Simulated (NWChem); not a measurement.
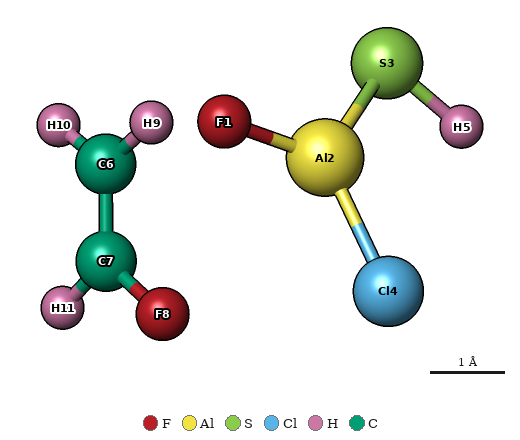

*The structure (ball-and-stick view, seen at a tilt; atoms are numbered from 1 in the order of the input). Sticks mark near contacts.*

Bond lengths as drawn: Al–Cl 2.08 Å, Al–F 1.64 Å, Al–S 2.16 Å, C–C 1.32 Å, C–F 1.34 Å, C–H 1.08 Å and H–S 1.35 Å.

# Single-point calculation, with input and output: C2H4AlClF2S

- system: C2H4AlClF2S
- method: MP2/STO-3G, RHF (NWChem 7.3.0)

## The input
```
start geom
title "C2H4AlClF2S"
memory total 2200 mb

geometry units angstroms noautosym nocenter noautoz
  F    -1.084740   -1.517580    1.128300
  Al   -0.444440   -0.353980    0.170900
  S     1.598260    0.242820    0.511800
  Cl   -1.617440    0.490920   -1.319700
  H     1.548360    1.137820   -0.491300
  C    -1.025070    0.757190    3.625540
  C    -2.006720    1.545590    3.240980
  F    -2.533090    1.485340    2.014300
  H    -0.597290    0.019080    2.959550
  H    -0.636810    0.848960    4.630160
  H    -2.483390    2.305450    3.850230
end

basis spherical bse
  * library STO-3G
end

scf
  thresh 1e-08
  maxiter 80
  noprint "final vectors analysis"
end

mp2
  freeze core 19
  tight
end

task mp2
```

Machine: 1 thread of Intel Xeon (Sapphire Rapids), 16 GiB of memory available, shared host.

Launch command:
```bash
nwchem geom.nw > geom.out
```

## Output
```
Northwest Computational Chemistry Package (NWChem) 7.3.0
             --------------------------------------------------------

           Job information
           ---------------

    nwchem branch   = 7.3.0
    use scalapack   = T
    input           = geom.nw
    prefix          = geom.
    data base       = ./geom.db
    status          = startup
    nproc           =        1

           Memory information
           ------------------

    heap     =     72089594 doubles =      550.0 Mbytes
    stack    =     72089599 doubles =      550.0 Mbytes
    global   =    144179200 doubles =     1100.0 Mbytes (distinct from heap & stack)
    total    =    288358393 doubles =     2200.0 Mbytes
    verify   = yes
    hardfail = no

           Directory information
           ---------------------

  0 permanent = .
  0 scratch   = .

                                NWChem Input Module
                                -------------------

                                    C2H4AlClF2S
                                    -----------

 Scaling coordinates for geometry "geometry" by  1.889725989
 (inverse scale =  0.529177249)

                             Geometry "geometry" -> ""
                             -------------------------

 Output coordinates in angstroms (scale by  1.889725989 to convert to a.u.)

  No.       Tag          Charge          X              Y              Z
 ---- ---------------- ---------- -------------- -------------- --------------
    1 F                    9.0000    -1.08474000    -1.51758000     1.12830000
    2 Al                  13.0000    -0.44444000    -0.35398000     0.17090000
    3 S                   16.0000     1.59826000     0.24282000     0.51180000
    4 Cl                  17.0000    -1.61744000     0.49092000    -1.31970000
    5 H                    1.0000     1.54836000     1.13782000    -0.49130000
    6 C                    6.0000    -1.02507000     0.75719000     3.62554000
    7 C                    6.0000    -2.00672000     1.54559000     3.24098000
    8 F                    9.0000    -2.53309000     1.48534000     2.01430000
    9 H                    1.0000    -0.59729000     0.01908000     2.95955000
   10 H                    1.0000    -0.63681000     0.84896000     4.63016000
   11 H                    1.0000    -2.48339000     2.30545000     3.85023000

      Atomic Mass
      -----------

      F                 18.998400
      Al                26.981540
      S                 31.972070
      Cl                34.968850
      H                  1.007825
      C                 12.000000

 Effective nuclear repulsion energy (a.u.)     489.3780674367

            Nuclear Dipole moment (a.u.)
            ----------------------------
        X                 Y               Z
 ---------------- ---------------- ----------------
  -114.5596869756    48.1253682923   129.2700321666

            XYZ format geometry
            -------------------
    11
 geometry
 F                    -1.08474000    -1.51758000     1.12830000
 Al                   -0.44444000    -0.35398000     0.17090000
 S                     1.59826000     0.24282000     0.51180000
 Cl                   -1.61744000     0.49092000    -1.31970000
 H                     1.54836000     1.13782000    -0.49130000
 C                    -1.02507000     0.75719000     3.62554000
 C                    -2.00672000     1.54559000     3.24098000
 F                    -2.53309000     1.48534000     2.01430000
 H                    -0.59729000     0.01908000     2.95955000
 H                    -0.63681000     0.84896000     4.63016000
 H                    -2.48339000     2.30545000     3.85023000

 ==============================================================================
                                internuclear distances
 ------------------------------------------------------------------------------
       center one      |      center two      | atomic units |  angstroms
 ------------------------------------------------------------------------------
    2 Al               |   1 F                |     3.09394  |     1.63724
    3 S                |   2 Al               |     4.07279  |     2.15523
    4 Cl               |   2 Al               |     3.92393  |     2.07646
    5 H                |   3 S                |     2.54217  |     1.34526
    7 C                |   6 C                |     2.48777  |     1.31647
    8 F                |   7 C                |     2.52506  |     1.33620
    9 H                |   6 C                |     2.04523  |     1.08229
   10 H                |   6 C                |     2.04268  |     1.08094
   11 H                |   7 C                |     2.04910  |     1.08434
 ------------------------------------------------------------------------------
                         number of included internuclear distances:          9
 ==============================================================================

 ==============================================================================
                                 internuclear angles
 ------------------------------------------------------------------------------
        center 1       |       center 2       |       center 3       |  degrees
 ------------------------------------------------------------------------------
    1 F                |   2 Al               |   3 S                |   118.36
    1 F                |   2 Al               |   4 Cl               |   119.21
    3 S                |   2 Al               |   4 Cl               |   122.43
    2 Al               |   3 S                |   5 H                |    91.78
    7 C                |   6 C                |   9 H                |   121.56
    7 C                |   6 C                |  10 H                |   119.24
    9 H                |   6 C                |  10 H                |   119.20
    6 C                |   7 C                |   8 F                |   122.34
    6 C                |   7 C                |  11 H                |   125.69
    8 F                |   7 C                |  11 H                |   111.98
 ------------------------------------------------------------------------------
                            number of included internuclear angles:         10
 ==============================================================================

 Summary of "ao basis" -> "" (spherical)
 ------------------------------------------------------------------------------
       Tag                 Description            Shells   Functions and Types
 ---------------- ------------------------------  ------  ---------------------
 *                           STO-3G                   on all atoms

                      Basis "ao basis" -> "ao basis" (spherical)
                      -----
  [basis functions not shown]

 Summary of "ao basis" -> "ao basis" (spherical)
 ------------------------------------------------------------------------------
       Tag                 Description            Shells   Functions and Types
 ---------------- ------------------------------  ------  ---------------------
 F                           STO-3G                  3        5   2s1p
 Al                          STO-3G                  5        9   3s2p
 S                           STO-3G                  5        9   3s2p
 Cl                          STO-3G                  5        9   3s2p
 H                           STO-3G                  1        1   1s
 C                           STO-3G                  3        5   2s1p

                                 NWChem SCF Module
                                 -----------------

                                    C2H4AlClF2S

  ao basis        = "ao basis"
  functions       =    51
  atoms           =    11
  closed shells   =    40
  open shells     =     0
  charge          =   0.00
  wavefunction    = RHF
  input vectors   = atomic
  output vectors  = ./geom.movecs
  use symmetry    = F
  symmetry adapt  = F

 Summary of "ao basis" -> "ao basis" (spherical)
 ------------------------------------------------------------------------------
       Tag                 Description            Shells   Functions and Types
 ---------------- ------------------------------  ------  ---------------------
 F                           STO-3G                  3        5   2s1p
 Al                          STO-3G                  5        9   3s2p
 S                           STO-3G                  5        9   3s2p
 Cl                          STO-3G                  5        9   3s2p
 H                           STO-3G                  1        1   1s
 C                           STO-3G                  3        5   2s1p

 Forming initial guess at       0.0s

      Superposition of Atomic Density Guess
      -------------------------------------

 Sum of atomic energies:       -1358.75495549

      Non-variational initial energy
      ------------------------------

 Total energy =   -1359.052115
 1-e energy   =   -2872.761469
 2-e energy   =    1024.331286
 HOMO         =      -0.100337
 LUMO         =       0.239425

 Starting SCF solution at       0.2s

 ----------------------------------------------
         Quadratically convergent ROHF

 Convergence threshold     :          1.000E-08
 Maximum no. of iterations :           80
 Final Fock-matrix accuracy:          1.000E-10
 ----------------------------------------------

              iter       energy          gnorm     gmax       time
             ----- ------------------- --------- --------- --------
                 1    -1359.9402315567  1.19D+00  4.09D-01      0.4
                 2    -1360.0885553502  3.53D-01  9.81D-02      0.7
                 3    -1360.0998467990  2.46D-02  6.34D-03      1.3
                 4    -1360.0999422125  5.41D-04  1.62D-04      2.1
                 5    -1360.0999422674  1.41D-07  4.15D-08      3.5
                 6    -1360.0999422675  9.32D-10  2.52D-10      4.5

       Final RHF  results
       ------------------

         Total SCF energy =  -1360.099942267457
      One-electron energy =  -2870.192199430793
      Two-electron energy =   1020.714189726685
 Nuclear repulsion energy =    489.378067436650

        Time for solution =      4.3s

             Final eigenvalues
             -----------------

              1
    1 -103.5990
    2  -90.7019
    3  -57.9025
    4  -25.9800
    5  -25.8169
    6  -11.1223
    7  -11.0353
    8  -10.2962
    9   -8.6154
   10   -7.7393
   11   -7.7351
   12   -7.7349
   13   -6.2472
   14   -6.2455
   15   -6.2425
   16   -4.8288
   17   -3.0580
   18   -3.0575
   19   -3.0565
   20   -1.5383
   21   -1.4182
   22   -1.0021
   23   -0.9783
   24   -0.8817
   25   -0.7682
   26   -0.6535
   27   -0.6020
   28   -0.5646
   29   -0.5267
   30   -0.5160
   31   -0.4706
   32   -0.4624
   33   -0.4384
   34   -0.4326
   35   -0.4246
   36   -0.3794
   37   -0.3785
   38   -0.3253
   39   -0.3229
   40   -0.2828
   41    0.3011
   42    0.3016
   43    0.3064
   44    0.4796
   45    0.5499
   46    0.5825
   47    0.6163
   48    0.6480
   49    0.6944
   50    0.9092

 center of mass
 --------------
 x =  -1.47388159 y =   0.55226990 z =   1.51181075

 moments of inertia (a.u.)
 ------------------
        1881.942440215162         235.495019977160         212.258517186006
         235.495019977160        2478.801604580240        -257.310832312113
         212.258517186006        -257.310832312113        1515.593111266177

  Mulliken analysis of the total density
  --------------------------------------

    Atom       Charge   Shell Charges
 -----------   ------   -------------------------------------------------------
    1 F    9     9.35   2.00  1.96  5.40
    2 Al  13    11.96   2.00  1.98  5.81  0.89  1.27
    3 S   16    16.15   2.00  2.00  5.96  1.88  4.31
    4 Cl  17    17.49   2.00  2.00  5.99  1.99  5.51
    5 H    1     1.04   1.04
    6 C    6     6.17   1.99  1.14  3.03
    7 C    6     5.92   1.99  1.13  2.80
    8 F    9     9.14   2.00  1.94  5.20
    9 H    1     0.94   0.94
   10 H    1     0.92   0.92
   11 H    1     0.92   0.92

       Multipole analysis of the density wrt the origin
       ------------------------------------------------

     L   x y z        total         open         nuclear
     -   - - -        -----         ----         -------
     0   0 0 0     -0.000000      0.000000     80.000000

     1   1 0 0      0.497942      0.000000   -114.559687
     1   0 1 0     -0.033897      0.000000     48.125368
     1   0 0 1      0.697116      0.000000    129.270032

     2   2 0 0    -46.015373      0.000000    700.088082
     2   1 1 0     -0.502364      0.000000   -185.955525
     2   1 0 1     -5.153206      0.000000   -303.215207
     2   0 2 0    -39.290138      0.000000    258.390958
     2   0 1 1      4.901384      0.000000    216.179462
     2   0 0 2    -38.424453      0.000000    961.709606

                   NWChem MP2 Semi-direct Energy/Gradient Module
                   ---------------------------------------------

                                    C2H4AlClF2S

  Basis functions       =     51
  Molecular orbitals    =     51
  Frozen core           =     19
  Frozen virtuals       =      0
  Active alpha occupied =     21
  Active beta occupied  =     21
  Active alpha virtual  =     11
  Active beta virtual   =     11
  Use MO symmetry       = F
  Use skeleton AO sym   = F

  AO/Fock/Back tols     =   1.0D-11  1.0D-11  1.0D-11

 GA uses MA = F    GA memory limited = T

 Available:
  local mem=  1.26D+08
 global mem=  1.44D+08
 local disk=  0.00D+00
   1 passes of  21:        2097152                       7426                    955635.
   1 passes of  21: M    126154227           G      144173998           F     124057075.

 Semi-direct pass number   1 of   1  for RHF alpha+beta  at        4.5s
 Done moints_semi at        5.2s
 Done maket at        5.2s
 Done multipass loop at        5.2s

          -------------------------------------------
          SCF energy               -1360.099942267457
          Correlation energy          -0.201226636884
          Singlet pairs               -0.155217098517
          Triplet pairs               -0.046009538366
          Total MP2 energy         -1360.301168904341
          -------------------------------------------

          ---------------------------------------------------
                    Spin Component Scaled (SCS) MP2
          Same spin pairs                     -0.030673025577
          Same spin scaling factor             0.333333333333
          Opposite spin pairs                 -0.170553611306
          Opposite spin scaling fact.          1.200000000000
          SCS-MP2 correlation energy          -0.214888675427
          Total SCS-MP2 energy             -1360.314830942884
          ---------------------------------------------------

 -----------------------
 Task  times  cpu:        5.2s     wall:        5.2s
 Total times  cpu:        5.2s     wall:        5.2s
```

## Results in brief

```csv
quantity,value
outcome,converged
total energy,−1360.301169 hartree
SCF energy,−1360.099942 hartree
correlation energy,−0.201227 hartree
basis functions,51
wall time,6 s
peak memory,0.11 GiB
```
